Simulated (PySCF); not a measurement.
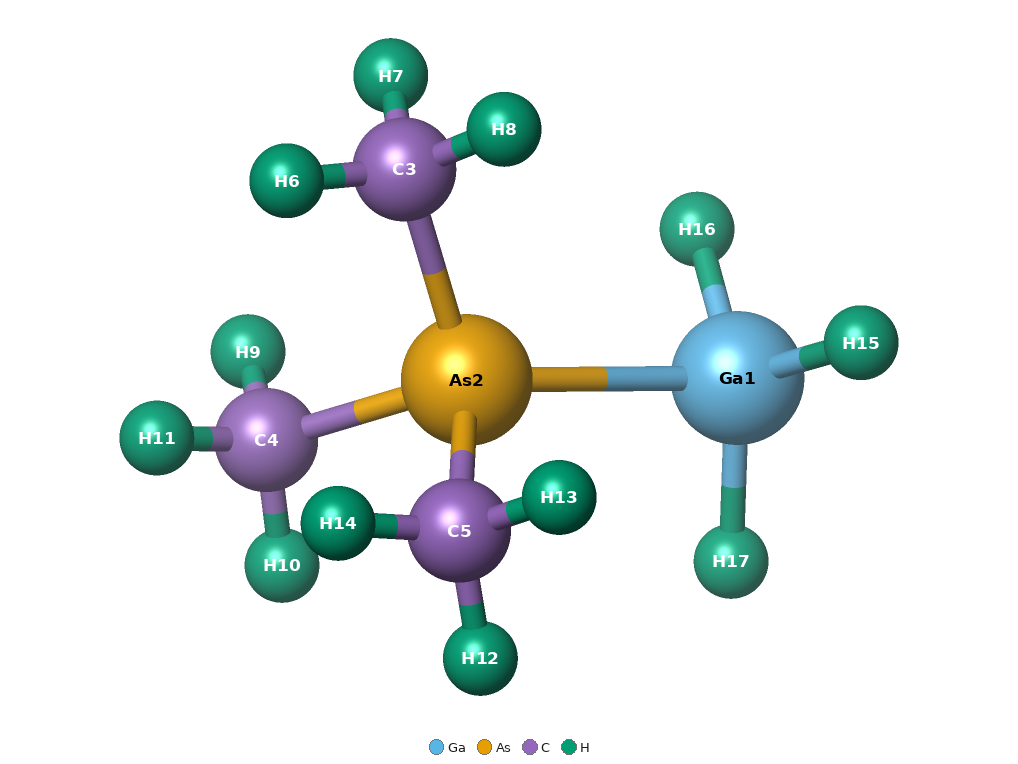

Computed geometry: PBE0-D3(BJ)/def2-SVP optimisation. No frequency run is at hand to confirm it as a minimum. Properties computed with delta-SCF UKS SCAN, pcX-2 on the ionised atom (unc-x2c-TZVPall on a metal), pcseg-1 elsewhere, spin-free X2C (PySCF 2.14.0).

Give the core-electron binding energies (to vacuum) of C3 1s.

```json
{"atom": "C3", "level": "1s", "binding energy (eV)": "290.9"}
```

The PySCF run behind this (17 atoms in its input) took 44 s of wall time on one thread of Intel Xeon at 2.5 GHz, with a peak memory of 0.45 GiB. The host was shared with other jobs.
